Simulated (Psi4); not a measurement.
# CF3S: single-point calculation

The run: single-point calculation of CF3S, multiplicity 2, SMILES FC(F)(F)[S]. Method and program: wB97X-D/def2-SVPD, UKS (Psi4 1.11).

The geometry comes from this level: PBE0-D4/def2-TZVP.

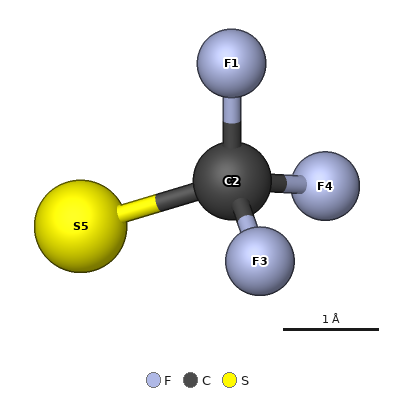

The structure as given in the input (ball-and-stick view, seen at a tilt; atoms are numbered from 1 in the order of the input). Bond lengths as drawn: C–F 1.33 Å and C–S 1.80 Å.

## The input (calc.py)
```python
import psi4

psi4.set_memory(1600000000)
psi4.set_num_threads(1)
psi4.core.set_output_file('run.log', False)

mol = psi4.geometry("""
0 2
F      0.248000     0.105000     1.332100
C      0.016900    -0.077100     0.034200
F     -1.219000    -0.558300    -0.109200
F      0.877600    -0.998800    -0.391000
S      0.126400     1.455500    -0.907500
units angstrom
symmetry c1
""")

psi4.set_options(dict(basis='def2-SVPD', reference='uks', scf_type='df', guess='modhuckel'))

e, wfn = psi4.energy("WB97X-D", return_wfn=True)
print(f'WB97X-D energy: {e:.10f} Eh')
for k, v in sorted(psi4.core.scalar_variables().items()):
    print(f'{k:45s} {v:18.10f}')
```

Hardware: 1 thread of Intel Xeon (Granite Rapids), 16 GiB of memory available, shared host.

Run as:
```bash
python calc.py
```

## The program's output
```
=> Loading Basis Set <=

    Name: DEF2-SVPD
    Role: ORBITAL
    Keyword: BASIS

   => WB97X-D: Empirical Dispersion <=

    Chai and Head-Gordon Dispersion Correction

        s6 =       1.000000

         ---------------------------------------------------------
                                   SCF
                              UKS Reference
                        1 Threads,   1525 MiB Core
         ---------------------------------------------------------

  ==> Geometry <==

    Molecular point group: c1
    Full point group: C1

    Geometry (in Angstrom), charge = 0, multiplicity = 2:

       Center              X                  Y                   Z               Mass
    ------------   -----------------  -----------------  -----------------  -----------------
         F            0.223540403536    -0.073499096375     1.458868621634    18.998403162730
         C           -0.007559596464    -0.255599096375     0.160968621634    12.000000000000
         F           -1.243459596464    -0.736799096375     0.017568621634    18.998403162730
         F            0.853140403536    -1.177299096375    -0.264231378366    18.998403162730
         S            0.101940403536     1.277000903625    -0.780731378366    31.972071174400

  Running in c1 symmetry.

  Rotational constants: A =      0.19153  B =      0.11146  C =      0.11078 [cm^-1]
  Rotational constants: A =   5741.86261  B =   3341.39065  C =   3320.95208 [MHz]
  Nuclear repulsion =  240.340356560442814

  Charge       = 0
  Multiplicity = 2
  Electrons    = 49
  Nalpha       = 25
  Nbeta        = 24

  ==> Algorithm <==

  SCF Algorithm Type is DF.
  DIIS enabled.
  MOM disabled.
  Fractional occupation disabled.
  Guess Type is MODHUCKEL.
  Energy threshold   = 1.00e-06
  Density threshold  = 1.00e-06
  Integral threshold = 1.00e-12

  ==> Primary Basis <==

  Basis Set: DEF2-SVPD
    Blend: DEF2-SVPD
    Number of shells: 46
    Number of basis functions: 116
    Number of Cartesian functions: 126
    Spherical Harmonics?: true
    Max angular momentum: 2

  ==> DFT Potential <==

   => LibXC <=

    Version 7.1.2

   => Composite Functional: WB97X-D <=

    wB97X-D Hyb-GGA Exchange-Correlation Functional

    Deriv               =              1
    GGA                 =           TRUE
    Meta                =          FALSE

    Exchange Hybrid     =           TRUE
    MP2 Hybrid          =          FALSE

   => Exchange-Correlation Functionals <=

    1.0000   wB97X-D range-separated functional

   => Exact (HF) Exchange <=

    0.7780            HF,LR [omega = 0.2000]
    0.2220               HF

   => LibXC Density Thresholds  <==

    XC_HYB_GGA_XC_WB97X_D:  1.00E-14

   => Molecular Quadrature <=

    Radial Scheme          =       TREUTLER
    Pruning Scheme         =           NONE
    Nuclear Scheme         =       TREUTLER

    Blocking Scheme        =         OCTREE
    BS radius alpha        =              1
    Pruning alpha          =              1
    Radial Points          =             75
    Spherical Points       =            302
    Total Points           =         109581
    Total Blocks           =            897
    Max Points             =            256
    Max Functions          =            114
    Weights Tolerance      =       1.00E-15

   => Loading Basis Set <=

    Name: (DEF2-SVPD AUX)
    Role: JKFIT
    Keyword: DF_BASIS_SCF

  ==> Integral Setup <==

  DFHelper Memory: AOs need 0.134 GiB; user supplied 0.793 GiB.
  SCF_SUBTYPE=INCORE selected. In-core MEM_DF algorithm will be used.
  Using in-core AOs.

  ==> MemDFJK: Density-Fitted J/K Matrices <==

    J tasked:                   Yes
    K tasked:                   Yes
    wK tasked:                  Yes
    Omega:                2.000E-01
    Memory [MiB]:               812
    Algorithm:                 Core
    Schwarz Cutoff:           1E-12
    Mask sparsity (%):       0.6094
    Fitting Condition:        1E-10

   => Auxiliary Basis Set <=

  Basis Set: (DEF2-SVPD AUX)
    Blend: DEF2-UNIVERSAL-JKFIT
    Number of shells: 138
    Number of basis functions: 434
    Number of Cartesian functions: 523
    Spherical Harmonics?: true
    Max angular momentum: 4

  Cached 100.0% of DFT collocation blocks in 0.324 [GiB].

  Minimum eigenvalue in the overlap matrix is 4.8740871102E-04.
  Reciprocal condition number of the overlap matrix is 6.0190093397E-05.
    Using symmetric orthogonalization.

  ==> Pre-Iterations <==

   -------------------------------------------------------
    Irrep   Nso     Nmo     Nalpha   Nbeta   Ndocc  Nsocc
   -------------------------------------------------------
     A        116     116      25      24      24       1
   -------------------------------------------------------
    Total     116     116      25      24      24       1
   -------------------------------------------------------

  ==> Iterations <==

                           Total Energy        Delta E     RMS |[F,P]|

   @DF-UKS iter   1:  -734.14421364947941   -7.34144e+02   1.71648e-02 DIIS/ADIIS
   @DF-UKS iter   2:  -734.46379105877850   -3.19577e-01   1.33921e-02 DIIS/ADIIS
   @DF-UKS iter   3:  -735.24539374442156   -7.81603e-01   3.76834e-03 DIIS/ADIIS
   @DF-UKS iter   4:  -735.31568699677803   -7.02933e-02   9.45429e-04 DIIS/ADIIS
   @DF-UKS iter   5:  -735.31964164901717   -3.95465e-03   2.01249e-04 DIIS/ADIIS
   @DF-UKS iter   6:  -735.32026467847822   -6.23029e-04   7.65147e-05 DIIS
   @DF-UKS iter   7:  -735.32050695330940   -2.42275e-04   3.92675e-05 DIIS
   @DF-UKS iter   8:  -735.32060791877484   -1.00965e-04   2.66951e-05 DIIS
   @DF-UKS iter   9:  -735.32062471890117   -1.68001e-05   7.95678e-06 DIIS
   @DF-UKS iter  10:  -735.32062714994265   -2.43104e-06   1.74426e-06 DIIS
   @DF-UKS iter  11:  -735.32062725665287   -1.06710e-07   5.84403e-07 DIIS
  Energy and wave function converged.

  ==> Post-Iterations <==

   Electrons on quadrature grid:
      Nalpha   =   25.0000031014 ; deviation = 3.101e-06
      Nbeta    =   24.0000037811 ; deviation = 3.781e-06
      Ntotal   =   49.0000068825 ; deviation = 6.883e-06

   @Spin Contamination Metric:   3.334346699E-03
   @S^2 Expected:                7.500000000E-01
   @S^2 Observed:                7.533343467E-01
   @S   Expected:                5.000000000E-01
   @S   Observed:                5.000000000E-01

    Orbital Energies [Eh]
    ---------------------

    Alpha Occupied:

       1A    -89.084561     2A    -24.892536     3A    -24.885569
       4A    -24.885562     5A    -10.599201     6A     -8.132091
       7A     -6.092896     8A     -6.083861     9A     -6.074085
      10A     -1.445204    11A     -1.351771    12A     -1.345773
      13A     -0.918360    14A     -0.798206    15A     -0.726110
      16A     -0.722078    17A     -0.665235    18A     -0.597925
      19A     -0.595703    20A     -0.562316    21A     -0.556433
      22A     -0.533120    23A     -0.486698    24A     -0.429128
      25A     -0.386501

    Alpha Virtual:

      26A      0.058707    27A      0.087349    28A      0.104259
      29A      0.112758    30A      0.115827    31A      0.150689
      32A      0.154932    33A      0.160994    34A      0.194537
      35A      0.194812    36A      0.210849    37A      0.216685
      38A      0.246293    39A      0.261651    40A      0.261872
      41A      0.286448    42A      0.287490    43A      0.299530
      44A      0.316227    45A      0.319808    46A      0.360384
      47A      0.371155    48A      0.376711    49A      0.417859
      50A      0.421972    51A      0.437174    52A      0.518768
      53A      0.525402    54A      0.527843    55A      0.554740
      56A      0.555146    57A      0.612781    58A      0.665902
      59A      0.677946    60A      0.697336    61A      0.748548
      62A      0.751214    63A      0.762754    64A      0.803869
      65A      0.808811    66A      0.813461    67A      0.824531
      68A      0.833247    69A      0.852867    70A      0.886047
      71A      0.890311    72A      0.891112    73A      0.893895
      74A      0.914184    75A      0.945856    76A      0.970785
      77A      0.973086    78A      1.062322    79A      1.138911
      80A      1.146692    81A      1.158029    82A      1.206086
      83A      1.215347    84A      1.392087    85A      1.609464
      86A      1.616187    87A      1.781669    88A      1.797751
      89A      1.813247    90A      1.879117    91A      2.004628
      92A      2.020788    93A      2.088116    94A      2.157090
      95A      2.158611    96A      2.190955    97A      2.201353
      98A      2.222336    99A      2.325085   100A      2.325403
     101A      2.375460   102A      3.299769   103A      3.368152
     104A      3.372509   105A      3.374896   106A      3.386120
     107A      3.386677   108A      3.421204   109A      3.424635
     110A      3.428508   111A      3.575186   112A      3.727862
     113A      3.742104   114A      3.819595   115A      4.038274
     116A      4.048706

    Beta Occupied:

       1A    -89.079278     2A    -24.891497     3A    -24.885372
       4A    -24.885365     5A    -10.599682     6A     -8.126857
       7A     -6.080415     8A     -6.075399     9A     -6.070314
      10A     -1.444263    11A     -1.349973    12A     -1.345341
      13A     -0.892696    14A     -0.788800    15A     -0.723783
      16A     -0.721859    17A     -0.648723    18A     -0.595214
      19A     -0.594382    20A     -0.558302    21A     -0.555788
      22A     -0.532242    23A     -0.477540    24A     -0.372140

    Beta Virtual:

      25A     -0.136151    26A      0.066384    27A      0.088217
      28A      0.113691    29A      0.116609    30A      0.119503
      31A      0.155144    32A      0.157013    33A      0.164643
      34A      0.197712    35A      0.197926    36A      0.218570
      37A      0.218801    38A      0.246796    39A      0.264817
      40A      0.264953    41A      0.289545    42A      0.292239
      43A      0.300321    44A      0.316452    45A      0.319555
      46A      0.369556    47A      0.372362    48A      0.380398
      49A      0.419583    50A      0.422347    51A      0.437456
      52A      0.519358    53A      0.525959    54A      0.527427
      55A      0.555945    56A      0.561504    57A      0.619754
      58A      0.675860    59A      0.679810    60A      0.697516
      61A      0.750990    62A      0.751642    63A      0.768205
      64A      0.811318    65A      0.812640    66A      0.818063
      67A      0.838092    68A      0.841989    69A      0.855410
      70A      0.889791    71A      0.893674    72A      0.913202
      73A      0.917719    74A      0.922710    75A      0.952993
      76A      0.975684    77A      0.981407    78A      1.063529
      79A      1.139192    80A      1.161535    81A      1.161993
      82A      1.219173    83A      1.223444    84A      1.401630
      85A      1.609342    86A      1.616716    87A      1.782221
      88A      1.798081    89A      1.813335    90A      1.879592
      91A      2.006618    92A      2.021010    93A      2.089695
      94A      2.156752    95A      2.158225    96A      2.191055
      97A      2.200954    98A      2.223781    99A      2.325188
     100A      2.325526   101A      2.375706   102A      3.300239
     103A      3.369069   104A      3.372809   105A      3.375886
     106A      3.387128   107A      3.387732   108A      3.422460
     109A      3.425257   110A      3.429272   111A      3.575959
     112A      3.728358   113A      3.742629   114A      3.820121
     115A      4.039083   116A      4.048749

    Final Occupation by Irrep:
              A
    DOCC [    24 ]
    SOCC [     1 ]
    NA   [    25 ]
    NB   [    24 ]

  @DF-UKS Final Energy:  -735.32062725665287

   => Energetics <=

    Nuclear Repulsion Energy =            240.3403565604428138
    One-Electron Energy =               -1495.4968505738479507
    Two-Electron Energy =                 564.5765247281618713
    DFT Exchange-Correlation Energy =     -44.7402331693012982
    Empirical Dispersion Energy =          -0.0004248021083624
    VV10 Nonlocal Energy =                  0.0000000000000000
    Total Energy =                       -735.3206272566528696

  UHF NO Occupations:
  HONO-2 :   23  A 1.9998511
  HONO-1 :   24  A 1.9986758
  HONO-0 :   25  A 1.0000000
  LUNO+0 :   26  A 0.0013242
  LUNO+1 :   27  A 0.0001489
  LUNO+2 :   28  A 0.0001237
  LUNO+3 :   29  A 0.0000630

Computation Completed

Properties will be evaluated at   0.000000,   0.000000,   0.000000 [a0]

Properties computed using the SCF density matrix

 Multipole Moments:

 ------------------------------------------------------------------------------------
     Multipole            Electronic (a.u.)      Nuclear  (a.u.)        Total (a.u.)
 ------------------------------------------------------------------------------------

 L = 1.  Multiply by 2.5417464519 to convert [e a0] to [Debye]
 Dipole X            :         -0.1241979            0.1600216            0.0358237
 Dipole Y            :         -1.6104663            1.9087071            0.2982407
 Dipole Z            :          0.9862319           -1.1641422           -0.1779103
 Magnitude           :                                                    0.3491174

 ------------------------------------------------------------------------------------

	total time  =          9 seconds =       0.15 minutes
```

## Summary

- outcome: converged
- total energy: −735.320627 hartree
- dispersion energy: −0.000425 hartree
- basis functions: 116
- ⟨S²⟩: 0.753
- dipole moment: 0.89 D
- wall time: 9.9 s
- peak memory: 0.68 GiB
